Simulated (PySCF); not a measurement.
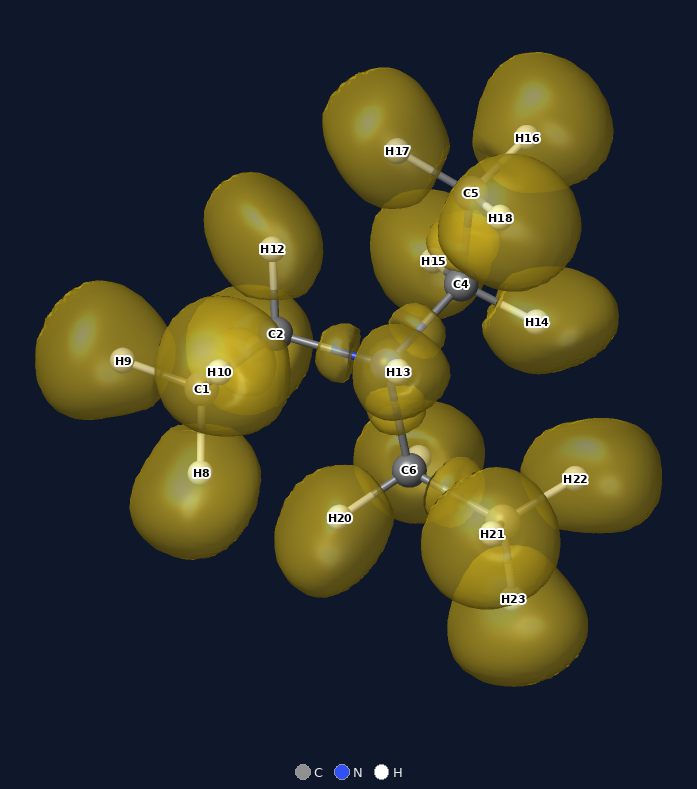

Figure 1: C$_{6}$H$_{16}$N (triethylammonium) (charge +1). Isosurface of the electron localisation function at 0.8 (yellow), seen across its widest extent. Core shells and regions of very low density are left out.

Geometry: PBE0-D3(BJ)/def2-SVP.

These are results of PySCF 2.14.0, PBE0/pcSseg-1, SCF density, gas phase, non-relativistic, not measurements.

The calculation's input:

```
{"job": {"kind": "nmr", "xc": "PBE0", "basis": "pcSseg-1"}, "charge": 1, "multiplicity": 1}
C      2.513393    -0.211806    -0.220832
C      1.359874     0.181804     0.671305
N      0.020164    -0.029901     0.022302
C     -1.043961     0.836013     0.635054
C     -0.965900     2.272756     0.175431
C     -0.373912    -1.480277     0.000658
C     -1.390326    -1.796435    -1.071004
H      2.513897    -1.279935    -0.481964
H      3.454889    -0.010380     0.309232
H      2.530933     0.380920    -1.148813
H      1.338936    -0.391586     1.609911
H      1.418823     1.246423     0.932973
H      0.116384     0.265784    -0.957961
H     -2.010825     0.394253     0.361474
H     -0.929881     0.736928     1.724854
H     -1.779287     2.840621     0.648289
H     -0.024056     2.765827     0.455890
H     -1.100953     2.358312    -0.914357
H     -0.741992    -1.712175     1.011042
H      0.547270    -2.056021    -0.158276
H     -1.006678    -1.563929    -2.076914
H     -2.347394    -1.274818    -0.927401
H     -1.604665    -2.874128    -1.048121
```

Launched as:

```sh
OMP_NUM_THREADS=1 python probes_run.py task.json out
```

**Describe the localisation domains.**

At this value the surface marks out three regions between bonded C–C atoms (shared pairs), three regions between bonded C–N atoms (shared pairs) and 16 regions around hydrogen nuclei. Along the contacts the grid gives the following. C–N (1.50 Å): the ELF peaks at about 0.95 between the atoms; a covalent bond. C–C (1.51 Å): the ELF peaks at about 0.95 between the atoms, as expected for localised, covalent bonding.

Time and hardware: the PBE0/pcSseg-1 NMR shielding run behind this (23 atoms in its input) took 59 s of wall time on one thread of Intel Xeon Platinum 8259CL, with a peak memory of 1.2 GiB. The host was shared, so the time is rough.
